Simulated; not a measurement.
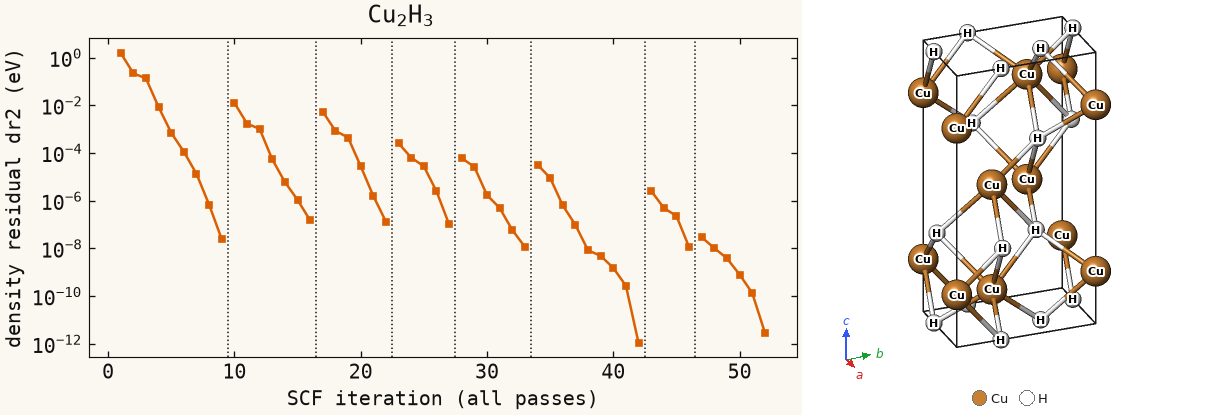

Beside the plot: the structure in its conventional cell.

The plot shows the SCF iterations of a calculation: density residual dr2. Each stretch between dotted lines is the SCF of one geometry step of a relaxation. Passes 6 and 8 re-solve the same geometry on a plane-wave basis chosen afresh for the new cell.

Cu2H3 (5 atoms in the cell), run with an electronic-structure code.

```
crystal:
  lattice:
    - [2.2113035819, 1.2766967183, 2.2315893844]
    - [-2.2113035819, 1.2766967183, 2.2315893844]
    - [0.0, -2.5533934365, 2.2315893844]
  atoms:
    - { symbol: Cu, position: [0.193169809, 0.193169809, 0.193169809] }
    - { symbol: Cu, position: [0.806830191, 0.806830191, 0.806830191] }
    - { symbol: H, position: [0.0, 0.3184596547, 0.6815403453] }
    - { symbol: H, position: [0.6815403453, 0.0, 0.3184596547] }
    - { symbol: H, position: [0.3184596547, 0.6815403453, 0.0] }
basis:
  ecutwfc: 420
kpoints:
  mp_grid: { grid: [12, 12, 12] }
hamiltonian:
  xc: pbe
  hubbard: { sites: [{ species: Cu, l: d, u_eff: 20.0 }] }
scf:
  occupations: { method: gaussian, width: 0.1 }
  max_iter: 100
output:
  forces: true
  eigenvalues: true
  stress: true
relax:
  adjacent_minimum: "off"
  f_tol: 0.01
  max_steps: 80
  cell: { stress_tol: 0.05 }
```

Command:
```bash
dft run input.yaml --threads 1 --pin off --max-ram 2560MiB --backend cpu --events-out ev --progress --plain --runs-dir out
```

**Did the calculation converge?**

The run converged; it took 52 iterations in all. There are 8 passes, of 9, 7, 6, 5, 6, 9, 4 and 6 iterations. In pass 1, the residual falls at every step. The relaxation met its thresholds.

**Is anything amiss with this input?**

The input holds a fault (an enormous or negative U). The SCF closed all the same, which doesn't make the results meaningful for the real system.

Time and hardware: the run behind this (5 atoms in its input) took 2.4 min of wall time on one thread of Arm Neoverse V2, with a peak memory of 0.56 GiB. The host was shared, and the program was a development build.
